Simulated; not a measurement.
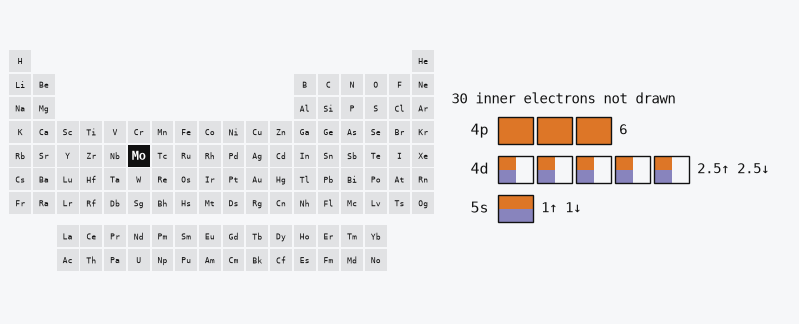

*Left, the place of molybdenum in the periodic table; right, the outer shells as the input fills them: a box for each of the 2l + 1 orbitals, shaded by the share of the shell that is filled, up spin in the upper half and down spin in the lower, with the electron count at the right.*

Atomic calculation, with input and output: Mo⁻

System: Mo⁻, configuration [Kr] 4d2.5 4d2.5 5s1 5s1.
Method: scalar-relativistic Kohn-Sham, PBE, spin-polarised, spherical densities, point nucleus (a radial solver).

## The input
```
Z 42
configuration [Kr] 4d2.5 4d2.5 5s1 5s1
relativity scalar-relativistic
functional pbe,pbe
spin polarised
nucleus point
c 137.035999084
```

Energies in input and log are in hartree, lengths in bohr.

## The program's output
```
1s      1   1.0000        -728.33467703
2s      1   1.0000        -102.75200071
2p      1   3.0000         -91.84227707
3s      1   1.0000         -17.37900784
3p      1   3.0000         -13.80372493
3d      1   5.0000          -7.98781859
4s      1   1.0000          -2.22868673
4p      1   3.0000          -1.27638989
5s      1   1.0000          -0.01741761
1s      2   1.0000        -728.33467703
2s      2   1.0000        -102.75200071
2p      2   3.0000         -91.84227707
3s      2   1.0000         -17.37900784
3p      2   3.0000         -13.80372493
3d      2   5.0000          -7.98781859
4s      2   1.0000          -2.22868673
4p      2   3.0000          -1.27638989
5s      2   1.0000          -0.01741761
Etot 6.17963668755041e+27
Ekin 638199933023083.0
Encl -4742616640575506.0
Eh 6.179636688982781e+27
Exc -1.428267036097693e+18
err 1.5107704788654018e+20
it 89
```

## What the run reported

- outcome: not converged
- total energy: 6179636687550409712762617856.0000 hartree
- kinetic energy: 638199933023083.0000 hartree
- electron–nucleus energy: −4742616640575506.0000 hartree
- Hartree energy: 6179636688982780893661757440.0000 hartree
- exchange–correlation energy: −1428267036097692928.0000 hartree
- SCF iterations: 89
- hardware: 1 CPU thread, shared host
- wall time: 1.5 s

## What went wrong

The run did not meet its convergence test in 89 iterations, so its last values are not results.
